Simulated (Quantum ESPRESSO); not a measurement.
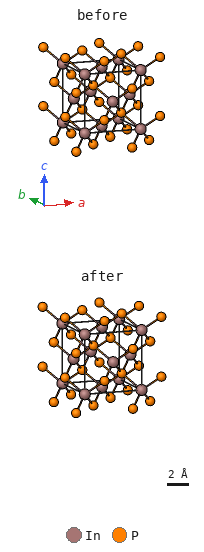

The structure of a crystal of InP (a generated structure, set up in F-43m) before (top) and after (bottom) a relaxation, at one scale.

Style: ball-and-stick. Shown: the conventional cell (4 times the calculation's cell), slightly off an axis. Lengths and directions refer to the drawn axes.

The run lets cell and atoms move.

All numbers below come from Quantum ESPRESSO 7.5, Kohn-Sham DFT of a periodic cell, PBE, SSSP 1.3 efficiency PBE.

The input:
```
&CONTROL
  calculation = 'vc-relax'
  prefix = 'pwscf'
  outdir = './tmp'
  pseudo_dir = './pseudo'
  tprnfor = .true.
  tstress = .true.
  disk_io = 'low'
  nstep = 40
  forc_conv_thr = 0.0004
  etot_conv_thr = 1d-05
/
&SYSTEM
  ibrav = 0
  nat = 2
  ntyp = 2
  ecutwfc = 55
  ecutrho = 440
  nbnd = 15
  occupations = 'fixed'
/
&ELECTRONS
  conv_thr = 4d-10
  electron_maxstep = 120
  mixing_beta = 0.5
/
&IONS
  ion_dynamics = 'bfgs'
/
&CELL
  cell_dynamics = 'bfgs'
  press = 0
  press_conv_thr = 0.3
/
ATOMIC_SPECIES
In   114.8180 In.pbe-dn-rrkjus_psl.0.2.2.UPF
P     30.9738 P.pbe-n-rrkjus_psl.1.0.0.UPF
CELL_PARAMETERS angstrom
   0.0000000000    2.9340000000    2.9340000000
   2.9340000000    0.0000000000    2.9340000000
   2.9340000000    2.9340000000    0.0000000000
ATOMIC_POSITIONS crystal
In     0.0000000000    0.0000000000    0.0000000000
P      0.2500000000    0.2500000000    0.2500000000
K_POINTS automatic
10 10 10 0 0 0
```

Command:
```bash
OMP_NUM_THREADS=1 pw.x -in pw.in > pw.out
```

**What changed between the two?**

No atom moves by more than 0.005 Å relative to the cell. Cell: a = b = c 5.868 → 5.961 Å (+1.6 %). Volume +4.8 %. Among the contacts that change: In–P 2.541 → 2.581 Å. The space group stays F-43m (No. 216). Over 4 geometry steps the energy falls by 22.8 meV per cell of the calculation. All forces vanish by symmetry, so only the cell relaxes. The pressure goes from 3.12 to 0.00 GPa.

Timing: the PBE cell relaxation behind this (2 atoms in its input) took 3.3 min of wall time on one thread of Intel Xeon Platinum 8375C (Ice Lake). The host was shared with other jobs, which can slow a run.
